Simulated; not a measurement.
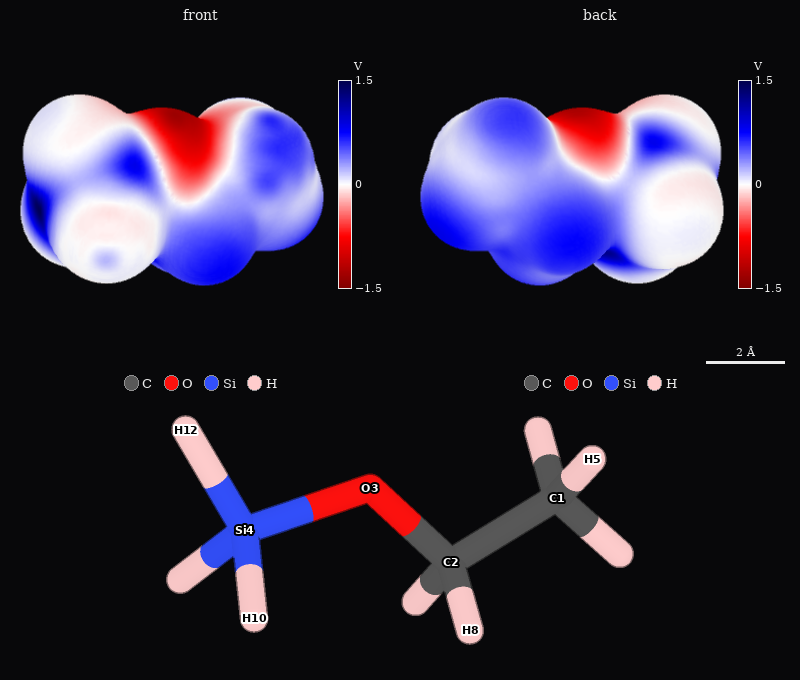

Figure. C$_{2}$H$_{8}$OSi. The electrostatic potential painted on the density surface at 0.002 e/bohr³, seen from the front and from behind; red is negative and blue positive. The bare structure is drawn below in the same view.

Geometry: PBE0-D4/def2-TZVP.

The calculation used RKS PBE0-D4/def2-TZVPP.

Input file:

```
crystal:
  periodic: [false, false, false]
  atoms:
    - {symbol: C, position_ang: [0.131538, 1.765746, 0.749030]}
    - {symbol: C, position_ang: [-0.407678, 0.554967, 0.030435]}
    - {symbol: O, position_ang: [0.555925, -0.481401, 0.070074]}
    - {symbol: Si, position_ang: [0.297075, -1.948449, -0.619923]}
    - {symbol: H, position_ang: [1.050345, 2.114632, 0.273831]}
    - {symbol: H, position_ang: [-0.600016, 2.577067, 0.728544]}
    - {symbol: H, position_ang: [0.353741, 1.524811, 1.790336]}
    - {symbol: H, position_ang: [-0.642809, 0.805411, -1.013002]}
    - {symbol: H, position_ang: [-1.339384, 0.215703, 0.503286]}
    - {symbol: H, position_ang: [0.056202, -1.813453, -2.084654]}
    - {symbol: H, position_ang: [-0.893034, -2.616628, -0.020872]}
    - {symbol: H, position_ang: [1.515095, -2.753706, -0.373083]}
basis:
  gaussian: {orbitals: def2-TZVPP}
hamiltonian: {xc: pbe0, dispersion: d4}
output: {orbitals: {seedname: orbitals}}
```

Launched as:

```sh
dft run in.yaml --threads 4 --pin off --events-out ev --progress --plain --max-ram 10444MiB
```

> Describe the electrostatic potential map.

The most negative region (about −1.3 V) lies over O3, the most positive (about +1.3 V) over Si4. O3 is a likely acceptor of a hydrogen bond.

A run of the PBE0-D4/def2-TZVPP single point behind this (12 atoms in its input) took 2.4 s on 4 threads of Arm Neoverse V1. The host was shared with other jobs. The program was a development build.
